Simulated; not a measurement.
# Au/1 ML Ni on Au(001), 2 substrate layers: which magnetic order is lowest

Does Au/1 ML Ni on Au(001), 2 substrate layers prefer parallel or opposed moments?

Method: LDA; plane-wave spin-polarised DFT, collinear, PAW, self-consistent single point; PAW set soft_1.

In doubt: warnings of the run leave room for a lower electronic state (step 2), so energies may not be the lowest and differences between runs may mislead.

### Step 1. Set-up

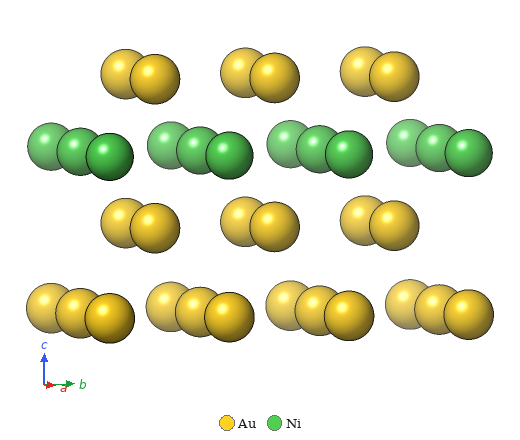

Start, viewed from the side, with the c axis up; gold yellow, nickel green. 2×3×1 cells are drawn. Some periodic images of atoms are drawn too.

The cell holds 4 atoms: 3 Au and 1 Ni. Its edges and angles: a = 2.878 Å, b = 2.878 Å, c = 19.520 Å, α = 90.0°, β = 90.0°, γ = 90.0°. pseudomorphic film on a typed substrate lattice, hard-sphere layer spacings, unrelaxed, 14 A of vacuum. Vacuum lies along c.

### Step 2. Run 1 (ferro +)

The first start has every moment pointing the same way.

Contents of input.yaml:

```yaml
crystal:
  lattice:
    - [2.877925, 0.0, 0.0]
    - [0.0, 2.877925, 0.0]
    - [0.0, 0.0, 19.519603]
  atoms:
    - { symbol: Au, position: [0.0, 0.0, 0.358614] }
    - { symbol: Au, position: [0.5, 0.5, 0.462868] }
    - { symbol: Ni, position: [0.0, 0.0, 0.552127], spin: 1.0 }
    - { symbol: Au, position: [0.5, 0.5, 0.641386] }
magnetization:
  spin_polarized: true
kpoints:
  mp_grid: { grid: [16, 16, 1] }
hamiltonian:
  xc: lda
  pseudopotentials: { kind: paw, paw: { folder: soft_1 }, xc_functional: pbe }
scf:
  occupations: { method: fermi_dirac, width: 0.1 }
  lower_state_search: "off"
checkpoint:
  write: ground.run
  compress: false
  write_wavefunctions: false
  write_every: 100000
```

On the command line:

```sh
dft run input.yaml --threads 4 --pin off --max-ram 8192MiB --backend cpu --events-out ev --progress --plain --runs-dir out
```

Numbers of over 12 decimals in the logs are rounded to 6 here.

What it wrote:

```text
Engine: dft, aarch64-unknown-linux-gnu
Pseudopotentials: kind: paw
Pseudopotential: Au, paw, valence charge 19, recommended cutoff 420 eV (normal), soft_1/Au.paw
Pseudopotential: Ni, paw, valence charge 18, recommended cutoff 420 eV (normal), soft_1/Ni.paw
Functional definition: SPW92
  exchange = slater_x
  correlation = pw_c
Crystal: 4 atoms, lattice volume = 161.670 Å³
Basis set: ecut = 420 eV, 3133 PW (Γ)
Bands: 46, of which v1, the nominal top of the filled ones, is band 38 counted from 1 (37 counted from 0)
Symmetry: 8 space group operations
Space group: P4mm (ITA 99), of the structure as read, at distance tolerance 5.4e-5 Å
Magnetic group: BNS 99.163 (UNI 823), of the structure as read, at distance tolerance 5.4e-5 Å
k-points: 45 of 256
Non-local potential: Au, projectors of the file, l = 0: 3, l = 1: 2, l = 2: 2, l = 3: 1
Non-local potential: Ni, projectors of the file, l = 0: 3, l = 1: 2, l = 2: 3, l = 3: 1
PAW form: soft (Blöchl's): semilocal exchange-correlation on the pseudo side does not see the compensation charge
PAW frozen core: Au, regenerated for the run's functional, and the local potential with it (the file was generated under x = pbe(κ = 0.804, μ = 0.219515), c = pbe(β = 0.066725))
PAW frozen core: Ni, regenerated for the run's functional, and the local potential with it (the file was generated under x = pbe(κ = 0.804, μ = 0.219515), c = pbe(β = 0.066725))
PAW one-centre angular grid: Au, 590 points (default); XC on 64 Gauss nodes
PAW one-centre angular grid: Ni, 590 points (default); XC on 64 Gauss nodes
Initial density: superposition of atomic densities (neutral atoms: chi_scale 0, normalization atom)
Starting moments: Σ|m| = 1 μB on 1 of 4 sites
Initial wavefunctions: pseudopotential atomic-orbital guess
Functional: x = slater, c = lda
SCF iter   1: F=—  HF=-44376.284434 eV  |F-HF|=—  |Δ(HF+E_count)|=         —  Δρ=9.97e-2 (↑4.30e-2 ↓9.97e-2)  dr2=5.17e1  dr2_m=1.66e0  M=0.047 μB ∫|m|=0.114 μB  β_m=0.30  ethr=3.10e-3  ⟨swp⟩=8.6  Hψ=18632  notcnv=0  defer=40
preconditioner: auto → LDOS  [metal: Δε(μ)=0.045 eV  Ē_g=8.628 eV  σ=0.100 eV  W_gap=0.11  n_scr=42 (ndim 8)  ℏωp=19.2 eV  f_vac=0.555  D(μ)=1.88/eV (n_scr^D=8)]
spin=Collinear: LDOS preconditioning applied to the charge; magnetization (m = ρ↑ − ρ↓) channel mixes plain (no charge-response kernel on spin).
SCF iter   2: F=—  HF=-44371.436043 eV  |F-HF|=—  |Δ(HF+E_count)|=    4.85e0  Δρ=2.45e-2 (↑2.45e-2 ↓1.76e-2)  dr2=2.22e0  dr2_m=4.76e-2  M=0.502 μB ∫|m|=0.568 μB  β_m=0.30  ethr=3.10e-3  ⟨swp⟩=3.2  Hψ=9244  notcnv=0  defer=179
SCF iter   3: F=—  HF=-44370.958227 eV  |F-HF|=—  |Δ(HF+E_count)|=   4.78e-1  Δρ=1.50e-2 (↑7.26e-3 ↓1.50e-2)  dr2=7.73e-1  dr2_m=1.07e-1  M=0.375 μB ∫|m|=0.440 μB  β_m=0.30  ethr=2.97e-3  ⟨swp⟩=2.4  Hψ=6934  notcnv=0  defer=165
SCF iter   4: F=—  HF=-44370.888209 eV  |F-HF|=—  |Δ(HF+E_count)|=   7.00e-2  Δρ=9.24e-3 (↑9.24e-3 ↓7.41e-3)  dr2=4.47e-1  dr2_m=2.65e-3  M=0.509 μB ∫|m|=0.571 μB  β_m=1.00  ethr=1.03e-3  ⟨swp⟩=2.0  Hψ=5231  notcnv=0  defer=163
SCF iter   5: F=—  HF=-44370.888863 eV  |F-HF|=—  |Δ(HF+E_count)|=   6.54e-4  Δρ=1.56e-2 (↑2.87e-3 ↓1.56e-2)  dr2=5.66e-1  dr2_m=6.55e-2  M=0.331 μB ∫|m|=0.403 μB  β_m=0.30  ethr=5.96e-4  ⟨swp⟩=2.3  Hψ=5907  notcnv=0  defer=164
SCF iter   6: F=—  HF=-44370.861899 eV  |F-HF|=—  |Δ(HF+E_count)|=   2.70e-2  Δρ=3.60e-3 (↑3.60e-3 ↓7.36e-4)  dr2=2.85e-2  dr2_m=4.41e-3  M=0.414 μB ∫|m|=0.480 μB  β_m=1.00  ethr=5.96e-4  ⟨swp⟩=2.0  Hψ=5033  notcnv=0  defer=164
SCF iter   7: F=—  HF=-44370.860471 eV  |F-HF|=—  |Δ(HF+E_count)|=   1.43e-3  Δρ=1.93e-3 (↑1.93e-3 ↓3.10e-4)  dr2=9.30e-3  dr2_m=1.10e-3  M=0.393 μB ∫|m|=0.458 μB  β_m=0.30  ethr=3.80e-5  ⟨swp⟩=2.0  Hψ=6413  notcnv=0  defer=169
SCF iter   8: F=—  HF=-44370.860606 eV  |F-HF|=—  |Δ(HF+E_count)|=   1.35e-4  Δρ=1.56e-3 (↑1.56e-3 ↓1.44e-3)  dr2=9.31e-5  dr2_m=3.30e-3  M=0.372 μB ∫|m|=0.435 μB  β_m=0.30  ethr=1.24e-5  ⟨swp⟩=1.7  Hψ=4303  notcnv=0  defer=169
Mixer restart at iter 8: flushing history
spin-set hold released at iteration 8 (site moments contracting): the magnetisation degrees of freedom join the quasi-Newton model from the next iteration; the mixer history was flushed
SCF iter   9: F=—  HF=-44370.861182 eV  |F-HF|=—  |Δ(HF+E_count)|=   5.76e-4  Δρ=1.87e-3 (↑1.46e-3 ↓1.87e-3)  dr2=3.90e-4  dr2_m=4.09e-3  M=0.359 μB ∫|m|=0.420 μB  β_m=0.30  ethr=1.24e-7  ⟨swp⟩=2.3  Hψ=7132  notcnv=0  defer=169
[...]
SCF iter  30: F=-44370.864404 eV  HF=-44370.864404 eV  |F-HF|=6.67e-8  |Δ(HF+E_count)|=   8.44e-7  Δρ=8.97e-6 (↑8.97e-6 ↓5.36e-6)  dr2=8.09e-8  dr2_m=6.58e-8  M=0.016 μB ∫|m|=0.018 μB  β_m=0.99  ethr=1.33e-10  ⟨swp⟩=1.9  Hψ=14876  notcnv=0
iter 31 did not close the SCF: its close was put off for a magnetic moment that had not settled (scf_convergence_deferred on its scf_iter line)
SCF iter  31: F=-44370.864404 eV  HF=-44370.864404 eV  |F-HF|=3.88e-8  |Δ(HF+E_count)|=   4.40e-7  Δρ=6.18e-6 (↑6.18e-6 ↓2.34e-6)  dr2=4.34e-8  dr2_m=2.47e-8  M=0.009 μB ∫|m|=0.011 μB  β_m=0.99  ethr=1.08e-10  ⟨swp⟩=1.7  Hψ=13184  notcnv=0
iter 32 did not close the SCF: its close was put off for a magnetic moment that had not settled (scf_convergence_deferred on its scf_iter line)
SCF iter  32: F=-44370.864403 eV  HF=-44370.864403 eV  |F-HF|=5.40e-9  |Δ(HF+E_count)|=   1.82e-7  Δρ=2.83e-6 (↑2.83e-6 ↓1.30e-6)  dr2=6.01e-9  dr2_m=5.72e-9  M=0.005 μB ∫|m|=0.005 μB  β_m=1.00  ethr=5.78e-11  ⟨swp⟩=1.7  Hψ=13662  notcnv=0
iter 33 did not close the SCF: its close was put off for a magnetic moment that had not settled (scf_convergence_deferred on its scf_iter line)
SCF iter  33: F=-44370.864403 eV  HF=-44370.864403 eV  |F-HF|=5.65e-9  |Δ(HF+E_count)|=   5.43e-8  Δρ=1.03e-6 (↑4.69e-7 ↓1.03e-6)  dr2=6.11e-9  dr2_m=1.71e-10  M=0.001 μB ∫|m|=0.001 μB  β_m=1.00  ethr=8.01e-12  ⟨swp⟩=1.8  Hψ=14842  notcnv=0
iter 34 met the thresholds in force, and the SCF goes on: an eigenvalue changes by 4.82 meV, over its tolerance of 1.00 meV (output.eigenvalues, Limitations)
SCF iter  34: F=-44370.864403 eV  HF=-44370.864403 eV  |F-HF|=1.80e-9  |Δ(HF+E_count)|=   1.55e-9  Δρ=5.08e-7 (↑3.87e-7 ↓5.08e-7)  dr2=1.84e-9  dr2_m=7.55e-12  M=0.000 μB ∫|m|=0.000 μB  β_m=0.90  ethr=8.01e-12  ⟨swp⟩=1.0  Hψ=11826  notcnv=0
SCF iter  35: F=-44370.864403 eV  HF=-44370.864403 eV  |F-HF|=1.75e-10  |Δ(HF+E_count)|=  6.55e-11  Δρ=1.18e-7 (↑1.18e-7 ↓1.12e-7)  dr2=1.18e-11  dr2_m=1.84e-11  M=0.000 μB ∫|m|=0.000 μB  ethr=2.45e-12  ⟨swp⟩=1.2  Hψ=9765  notcnv=0
SCF 1 converged in 35 iterations: F = -44370.864403 eV  dr2 = 1.18e-11
  greatest PAW one-centre occupation: 1.001 electrons in one spin orbital (limit 2), on the Ni atom at site 2 (counted from 0), in its partial waves of l = 1
No search for a lower state was made along the close's negative reading: the deck asks for none (scf.lower_state_search: off) (following: asked_to_warn; scf.lower_state_search in the input reference).
SCF converged after 35 iterations
an eigenvalue changed by more than its tolerance at an iteration that met the thresholds in force, so the SCF went on 1 time: the last check found none over its tolerance
Magnetization: 0.0002 μB (37.5001 up, 37.4999 down)
Absolute magnetization: 0.0003 μB (∫|ρ↑−ρ↓|, with the PAW one-centre terms)
Spin contamination: 0.0000 ħ² per cell (⟨S²⟩ above its minimum at these occupations)
Per-site moments (μB) at R_I (Å): [(-1.6089240901455257e-6, 1.187143), (6.161796799469597e-6, 1.105072), (0.000230159, 1.105072), (7.0079172603653065e-6, 1.105072)]
Free energy (F): -44370.864403 eV
Harris-Foulkes:  -44370.864403 eV  (|F-HF|=1.75e-10)
Internal energy: -44370.752396 eV  (E = F + TS)
E sigma→0 (E₀):  -44370.808400 eV
Entropy (-TS):   -0.112007 eV (-28.002 meV/atom)
Fermi energy:    4.075164 eV
--- Per-component energies (eV) ---
  E_band       = -2057.273897
  E_kinetic    = 2070.984413
  E_local      = -87459.586830  (includes V_loc(G=0)·N_el)
  E_nonlocal   = 206.053794
  E_hartree    = 42929.872122
  E_xc         = -750.414424
  E_vxc        = -923.885984  (∫ρ·V_xc dr)
  E_paw        = -29936.910397  (= ΣΔE_a)
  E_vpaw       = -1810.589206  (= ΣTr[D̂ρ^β])
  E_aug_tail   = 0.005299  (compensation charges beyond the density's cutoff)
  E_ewald      = 28567.241269
  E_core_change = 2.002359  (= ΣΔE_core)
  E_smearing   = -0.112007  (= −TS)
  E_closure    = -0.000000  (closes the sum)
  Σ components = -44370.864403   (vs F -44370.864403, Δ=0.00e0)
```

It took 44 s on 4 threads of Arm Neoverse V2, shared host; peak memory 0.71 GiB.

Site moment by atom:

```tsv
atom	site moment (μB)
Au1	0.0000
Au2	0.0000
Ni3	0.0002
Au4	0.0000
```

The run ends non-magnetic by the rule used here (no moment over 0.15 μB; the largest is 0.000).

### Step 3. Start 2: antiferro q=(1/2,1/2,0) +−

Wavevectors q are in fractions of the reciprocal vectors of the first cell as typed.

Now an order with opposed moments, at the same cutoff and smearing.

The cell is doubled to 8 atoms to hold this order.

input.yaml, the sections that differ from step 2:

```yaml
crystal:
  lattice:
    - [5.75585, 0.0, 0.0]
    - [2.877925, 2.877925, 0.0]
    - [0.0, 0.0, 19.519603]
  atoms:
    - { symbol: Au, position: [0.0, 0.0, 0.358614] }
    - { symbol: Au, position: [0.5, 0.0, 0.358614] }
    - { symbol: Au, position: [0.0, 0.5, 0.462868] }
    - { symbol: Au, position: [0.5, 0.5, 0.462868] }
    - { symbol: Ni, position: [0.0, 0.0, 0.552127], spin: 1.0 }
    - { symbol: Ni, position: [0.5, 0.0, 0.552127], spin: -1.0 }
    - { symbol: Au, position: [0.0, 0.5, 0.641386] }
    - { symbol: Au, position: [0.5, 0.5, 0.641386] }
kpoints:
  mp_grid: { grid: [8, 16, 1] }
# magnetization, hamiltonian, scf, checkpoint: as in step 2
```

What it wrote:

```text
[...]
Crystal: 8 atoms, lattice volume = 323.340 Å³
Basis set: ecut = 420 eV, 6305 PW (Γ)
Bands: 92, of which v1, the nominal top of the filled ones, is band 75 counted from 1 (74 counted from 0)
[... 1 set-up line left out ...]
[...]
k-points: 25 of 128
[...]
Starting moments: Σ|m| = 2 μB on 2 of 8 sites
Starting magnetic order: antiferromagnet; a translation exchanges its spin sublattices: spin-degenerate at every k-point
[...]
SCF iter   1: F=—  HF=-88752.575215 eV  |F-HF|=—  |Δ(HF+E_count)|=         —  Δρ=7.67e-2 (↑7.67e-2 ↓7.67e-2)  dr2=1.03e2  dr2_m=3.29e0  M=0.000 μB ∫|m|=0.223 μB  β_m=0.30  ethr=3.10e-3  ⟨swp⟩=7.6  Hψ=9711  notcnv=0  defer=77
[...]
SCF iter  18: F=-88741.728811 eV  HF=-88741.728811 eV  |F-HF|=7.86e-10  |Δ(HF+E_count)|=   1.55e-7  Δρ=4.22e-7 (↑4.22e-7 ↓4.22e-7)  dr2=1.83e-9  dr2_m=9.39e-11  M=0.000 μB ∫|m|=0.000 μB  ethr=6.69e-12  ⟨swp⟩=1.1  Hψ=5763  notcnv=0
WARN: the starting moments were not kept: the SCF closed with an absolute magnetisation of 6.6e-6 μB, where they sum to 2 μB in size (2 sites). That is at most 0.1 of that sum. Measured as dr2_m measures the in/out step, that magnetisation stands 2.5e-11 eV from none, at or under the dr2_threshold of 1.0e-7 eV: it is no larger than a step whose dr2_m would equal this threshold. The system may hold no moment; this SCF [...]
SCF 1 converged in 18 iterations: F = -88741.728811 eV  dr2 = 1.83e-9
[...]
SCF converged after 18 iterations
Magnetization: 0.0000 μB (75.0000 up, 75.0000 down)
Absolute magnetization: 0.0000 μB (∫|ρ↑−ρ↓|, with the PAW one-centre terms)
[...]
Per-site moments (μB) at R_I (Å): [(-9.249587738417011e-8, 1.187143), (9.249587738417013e-8, 1.187143), (1.3752973369727713e-16, 1.105072), (-1.3752977122673517e-16, 1.105072), (-1.6766662419567144e-6, 1.105072), (1.6766662419567142e-6, 1.105072), (1.2361453771396111e-16, 1.105072), (-1.2361459194154716e-16, 1.105072)]
Free energy (F): -88741.728811 eV
[...]
Internal energy: -88741.504798 eV  (E = F + TS)
E sigma→0 (E₀):  -88741.616804 eV
Entropy (-TS):   -0.224012 eV (-28.002 meV/atom)
Fermi energy:    4.075162 eV
[...]
```

Elapsed: 24 s, on 4 threads; peak memory 1.3 GiB.

The site moment vanishes on all atoms.

The run ends non-magnetic by the rule used here (no moment over 0.15 μB; the largest is 0.000).

### Step 4. What came out

* lowest state found: non-magnetic
* starts that kept a moment: 0 of 2

None of the 2 starts keeps a moment, so these runs find no magnetism at this level; orders in larger cells may still exist. The runs' energies spread over under 0.001 meV an atom.

What this leaves open: Only free energies at a smearing of 0.1 eV are compared; with states at the Fermi level the differences shift at zero width. Only the starts of this study were tried; further patterns, canted and longer-period orders are not in the ranking. The program's own search for lower states was off in the run that this rests on.

[Logs and program files are shortened in this print: banners, set-up blocks, solver, clock and traceback lines can be left out without a mark of their own.]

[Logs are printed without paths, hosts, clocks, repeated set-up lines and the standing remarks that a program may print on its own settings, such as how far it seeks lower states.]

[Hosts, paths, dates, database ids (printed as entryN), source tags and the programs' standing remarks are cut or masked in the printed files.]

[Where a cell is said to come from a database of computed structures, the database is the Materials Project.]
